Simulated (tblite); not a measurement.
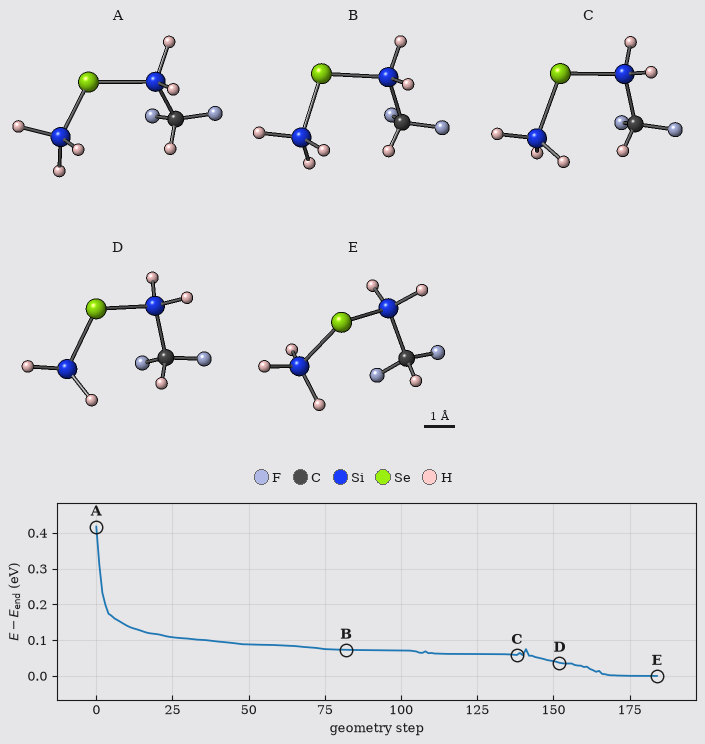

Frames of a relaxation of CH6F2SeSi2, marked on the history of the run. A ball-and-stick model, seen at a tilt.

Level of theory: GFN2-xTB geometry optimisation, gas phase (tblite 0.8.0). 

### Describe the path.

The largest move after the best rigid fit is that of an H atom, 1.96 Å. By element the largest moves are H 1.96 Å, Se 1.77 Å, F 1.33 Å, C 0.58 Å, Si 0.41 Å. Among the contacts that change: C–Si 1.864 → 1.937 Å, Se–Si 2.267 → 2.322 Å, H–Si 1.484 → 1.456 Å, C–F 1.391 → 1.367 Å. Among the angles between lasting bonds that change: Si–Se–Si 114.0° → 103.5°, Si–C–H 106.5° → 115.8°, H–Si–H 105.8° → 113.4°. Among other motions, groups turn about Se–Si by about 120°, Se–Si by about 35°. After 184 geometry steps the energy has fallen by 0.418 eV. The run took 1 s on 1 thread of Arm Neoverse V2 (shared host). From step 0 to 82: an F atom moves most (0.69 Å), energy −0.345 eV. From step 82 to 138: an H atom moves most (0.64 Å), energy −0.015 eV. From step 138 to 152: an F atom moves most (0.54 Å), energy −0.022 eV. From step 152 to 184: H atoms move most (0.73 Å), energy −0.037 eV.

```csv
step,"E − E(0), eV"
0,0.0000
1,-0.1064
2,-0.1851
3,-0.2190
4,-0.2434
5,-0.2494
6,-0.2570
7,-0.2618
8,-0.2670
9,-0.2719
10,-0.2768
19,-0.2998
28,-0.3120
37,-0.3186
47,-0.3282
56,-0.3307
65,-0.3340
74,-0.3416
83,-0.3447
92,-0.3455
102,-0.3463
111,-0.3550
120,-0.3562
129,-0.3565
138,-0.3591
147,-0.3707
157,-0.3871
166,-0.4120
175,-0.4174
184,-0.4177
```
